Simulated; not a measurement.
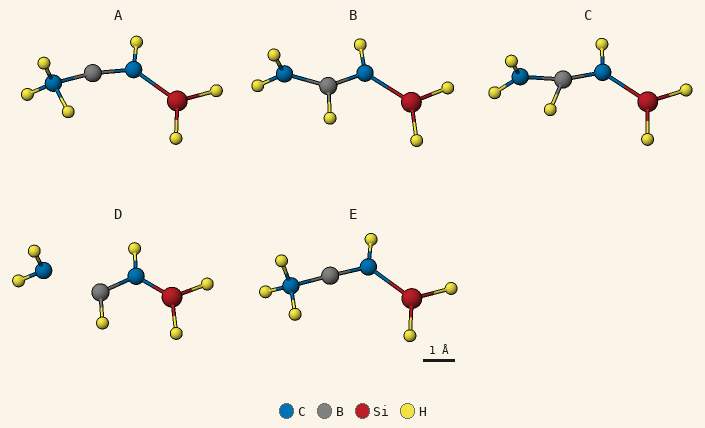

5 geometries from one relaxation of C2H6BSi (charge +1), in shuffled order. A ball-and-stick model, seen at a tilt.



Method: RKS PBE-D4/def2-SVP. Set-up: force threshold 0.03 eV/Å; at most 250 steps.

> Order the frames from highest to lowest energy.

D, B, C, A, E. They are steps 0, 3, 6, 9, 17, at +8.797 eV, +2.311 eV, +1.340 eV, +0.154 eV relative to the last. An H atom moves most after the best rigid fit: 1.44 Å. Largest moves by element: H 1.44 Å, C 0.67 Å, B 0.65 Å, Si 0.17 Å. Near-neighbour distances that change, for instance: C–H 2.609 → 1.115 Å, B–H 1.205 → 2.145 Å, B–C 1.987 → 1.497 Å, C–Si 1.351 → 1.759 Å. New bonds form, among them: B–C (1.99 → 1.50 Å), C–H (2.61 → 1.12 Å). Bonds break, among them: B–H (1.21 → 2.14 Å). Bond angles that change, for instance: B–C–Si 118.3° → 122.1°, B–C–H 123.5° → 119.9°, H–C–H 112.4° → 109.2°. After 16 accepted moves (17 points after the start) the energy has fallen by 8.797 eV. Largest force component: 21 eV/Å at the start, 0.017 eV/Å at the end. The line search rejected the trial step at point 13 of the run, counted from 0. Cost: 27 s on 2 threads of Arm Neoverse V1, on a shared host.
